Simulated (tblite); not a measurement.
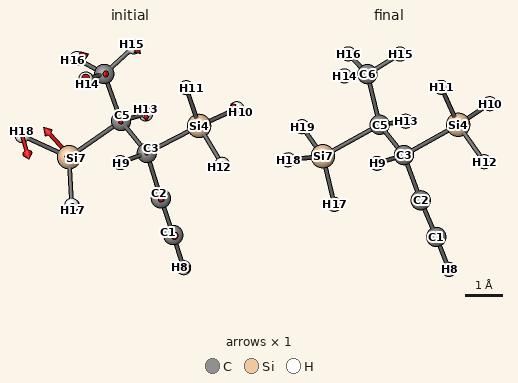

The structure of C5H12Si2 before (left) and after (right) a relaxation, at one scale. The red arrows give the displacements, at their true length.

A ball-and-stick model, seen at a tilt.

These are results of GFN2-xTB geometry optimisation, gas phase in tblite 0.8.0, not measurements. 

Q: What changed between the two?

A: The atom that moves furthest after the best rigid fit is H19 (1.27 Å). By element the largest moves are H 1.27 Å, C 0.26 Å, Si 0.15 Å. Some distances before and after: C3–Si4 1.830 → 1.922 Å, C2–C3 1.482 → 1.444 Å, C3–C5 1.502 → 1.539 Å, C5–Si7 1.883 → 1.913 Å. Among the angles between lasting bonds that change: H10–Si4–H12 105.7° → 110.2°, C3–Si4–H10 113.4° → 109.1°, C3–C5–Si7 106.8° → 110.8°. Among other motions, groups turn about C5–Si7 by about 50°. Over 161 geometry steps the energy falls by 0.394 eV. The run took 2.2 s on 1 thread of Arm Neoverse N1, on a shared host.
